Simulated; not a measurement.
# 46B₂O₃–32SiO₂–11MgO–11CaO (mol %) glass: pair distribution functions

A 46B₂O₃–32SiO₂–11MgO–11CaO (mol %) glass at 2.36 g/cm³. The cell comes from a melt at 3000 K, run with Guillot and Sator's pair potential (2007) with the boron terms of Wang and co-workers (2018) and cooled to 300 K at 30 K/ps; the structure is a snapshot at 300 K. g(r) compares the number of pairs at each distance with that of a uniform spread of atoms, here smoothed by 0.05 Å. Other pairs aren't drawn.

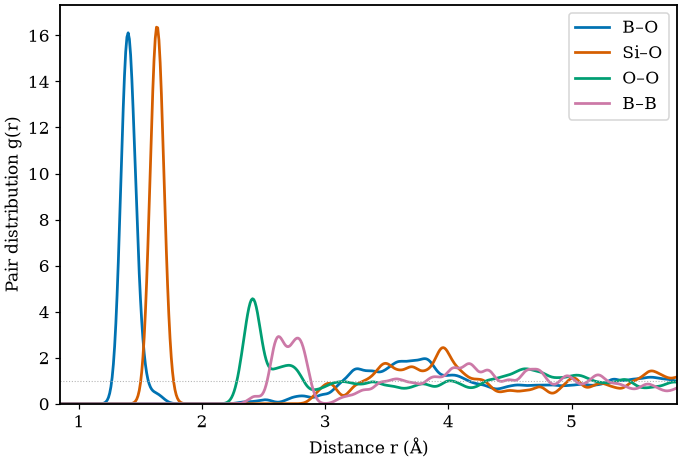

The B–O bonds average 1.42 Å, with a spread of 0.05 Å, and no B–O pair lies between 1.66 and 2.34 Å, so neighbours can be counted without a choice of cutoff: 3.21 for each B atom on average. The Si–O bonds average 1.64 Å, with a spread of 0.03 Å, and no Si–O pair lies between 1.73 and 2.91 Å, so neighbours can be counted without a choice of cutoff: every Si atom has four. Beyond 5.9 Å, half the width of the box, the cell's own copies would show.

Unless a measurement is named, the values are calculated.

The run (SCF and DOS, PBE, Ca4Mg4Si12B34O83, 137 atoms, k-mesh 1×1×1, cutoff 420 eV) took 39 s on 4 threads of Arm Neoverse V2, shared host.
